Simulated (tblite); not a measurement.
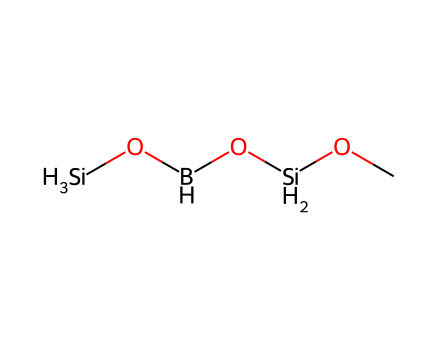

Simulated data, not a measurement (program: tblite).

Skeletal drawing of a molecule.

Q: Give its SMILES.

A: CO[SiH2]OBO[SiH3]

Q: What is the molecular formula?

A: CH9BO3Si2.

Q: An optimisation with GFN2-xTB gave a structure of which point group?

A: C1. Other conformers may differ.

Cost: the GFN2-xTB harmonic vibrations run behind this (16 atoms in its input) took 0.96 s of wall time on one thread of Arm Neoverse N1, with a peak memory of 0.18 GiB. The host was shared with other jobs.
